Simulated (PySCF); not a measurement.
**C₅H₇Cl₂Ga (SMILES C=C/C(C)=[CH]\[Ga]([Cl])[Cl]): density, localisation and related maps**

```xyz
15

C    -0.7673    2.1107    0.3304
C     0.0136    1.0375    0.3139
C    -0.3349   -0.2720   -0.2182
C    -1.7000   -0.4460   -0.8206
C     0.5331   -1.2925   -0.1650
Ga    2.4022   -1.1836    0.5973
Cl    3.8921    0.1902    0.0246
Cl    3.0375   -2.6653    1.9484
H    -1.7666    2.1048   -0.0709
H    -0.4318    3.0429    0.7509
H     1.0180    1.0933    0.7410
H    -2.4648   -0.2209   -0.0795
H    -1.8441   -1.4622   -1.1769
H    -1.8236    0.2390   -1.6575
H     0.2322   -2.2680   -0.5398
```

Geometry: GFN2-xTB.

Method: CAM-B3LYP/def2-SVPD, SCF density, gas phase in PySCF 2.14.0.

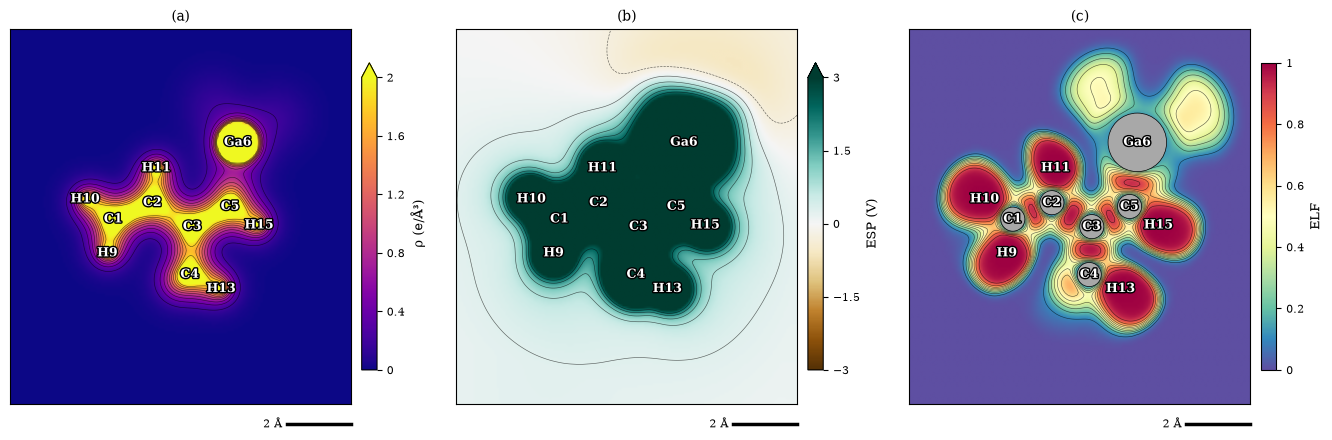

Figure 1. (a) electron density; (b) electrostatic potential; (c) ELF on the plane of atoms C2, C1 and H10. Grey discs cover the atomic cores in the ELF map.

Describe what can be read from this map.

Answer.
- The section cuts through C, Ga and H sites.
- C–C (1.33 Å): ρ is about 2.3 e/Å³ halfway; the ELF peaks at about 0.95 between the atoms (a short, multiple covalent bond).
- C–Ga (2.02 Å): ρ at the midpoint is about 0.74 e/Å³; the ELF peaks at about 0.90 in the valence shell of C, 0.7 Å from its nucleus, and is about 0.65 at the midpoint.
- C–H (1.08 Å): ρ is about 2 e/Å³ halfway; the ELF climbs to about 1 towards the hydrogen, as it does in any bond to H; a covalent bond by its length.
- C–C (1.46 Å): ρ at the midpoint is about 1.9 e/Å³; the ELF peaks at about 0.95 between the atoms; localised, covalent bonding.
- C–C (1.50 Å): ρ at the midpoint is about 1.7 e/Å³; the ELF peaks at about 0.95 between the atoms (localised, covalent bonding).
- In this plane, outside the dense part of the molecule, the potential is most negative (−0.6 V) near Cl8, which lies off the plane.

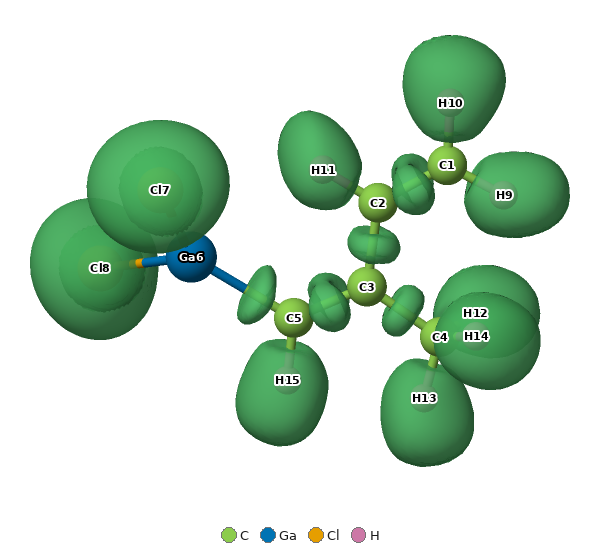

Figure 2. Isosurface of the electron localisation function at 0.8 (green), seen at a tilt. Only the valence region is drawn (cores and ρ < 0.01 e/Å³ removed).

Identify the bonds, lone pairs and shells in this picture.

Answer. The surface consists of four regions between bonded C–C atoms (shared pairs), seven regions around hydrogen nuclei, one lobe of the valence shell of C pointing towards Ga (polar bonds) and two regions wrapped around Cl (the valence shell of each).

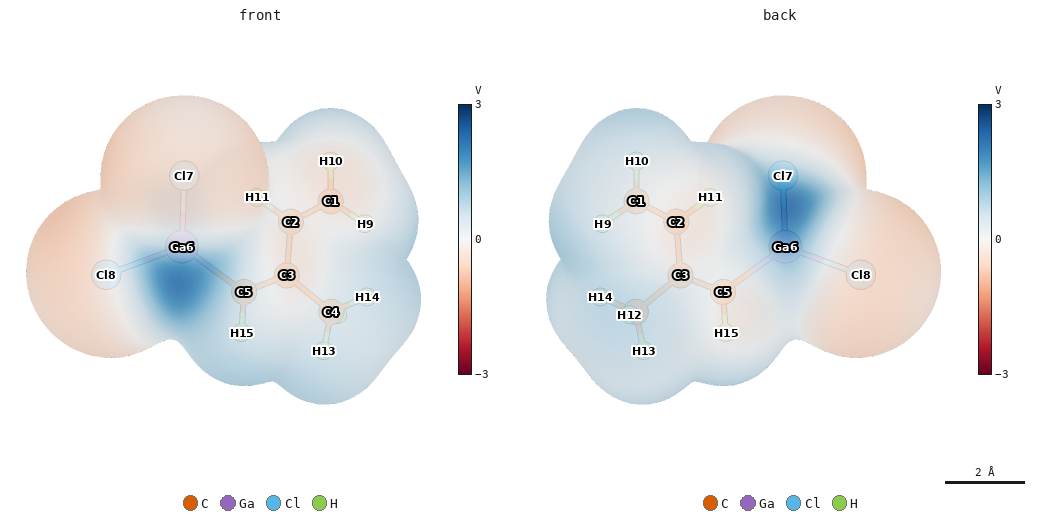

Figure 3. The electrostatic potential painted on the density surface at 0.001 e/bohr³, seen from the front and from behind; the colour scale runs from red (negative) to blue (positive).

Describe the electrostatic potential map.

Answer. The most negative region (about −0.7 V, or −16 kcal/mol for a unit charge) lies over Cl7 and Cl8, the most positive (about +2.1 V, or +48 kcal/mol for a unit charge) over Ga6.

How polar is the molecule by this calculation?

Answer. Its dipole moment is 3.45 D.

Cost: the TDDFT CAM-B3LYP/def2-SVPD run behind this (15 atoms in its input) took 2.5 min on one thread of Arm Neoverse N1, with a peak memory of 1.2 GiB. The host was shared with other jobs, which can slow a run.
